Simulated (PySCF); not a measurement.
```xyz
13

C    -1.4166    1.3515    0.5278
C    -1.4969    0.1422   -0.0312
N    -0.9591   -1.0067    0.4571
C     0.2176   -1.4371    0.5310
C     1.4953   -0.8707   -0.0312
N     1.4373    0.3902   -0.5095
O     2.5063   -1.5422   -0.0533
H    -0.8077    1.5310    1.3982
H    -2.0228    2.1657    0.1760
H    -2.1787   -0.0432   -0.8542
H     0.3602   -2.3998    1.0137
H     2.2722    0.7849   -0.9120
H     0.5885    0.9345   -0.4874
```

Geometry: GFN2-xTB.

These are results of PBE0/pcSseg-1, SCF density, gas phase, non-relativistic (PySCF), not measurements.

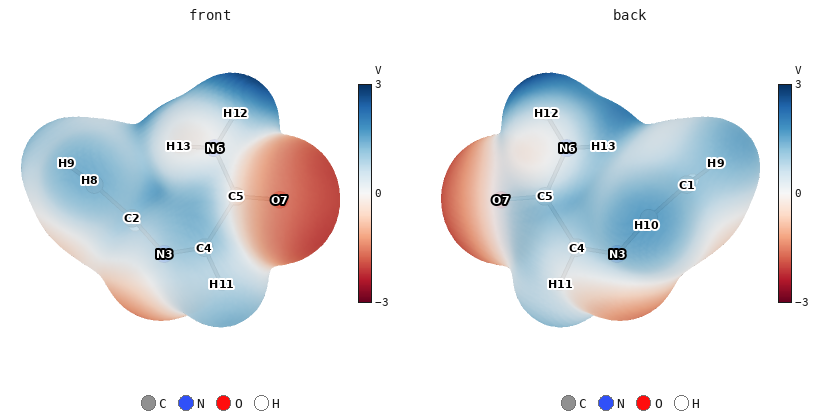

C4H6N2O. The electrostatic potential painted on the density surface at 0.004 e/bohr³, seen from the front and from behind; the colour scale runs from red (negative) to blue (positive).

Describe the electrostatic potential map.

Answer. The most negative region (about −2.0 V) lies over O7, the most positive (about +2.7 V) over H12. O7 is a likely acceptor of a hydrogen bond.

The PBE0/pcSseg-1 NMR shielding run behind this (13 atoms in its input) needed 22 s (wall time) on one thread of Arm Neoverse V1, with a peak memory of 0.71 GiB. The host was shared with other jobs.
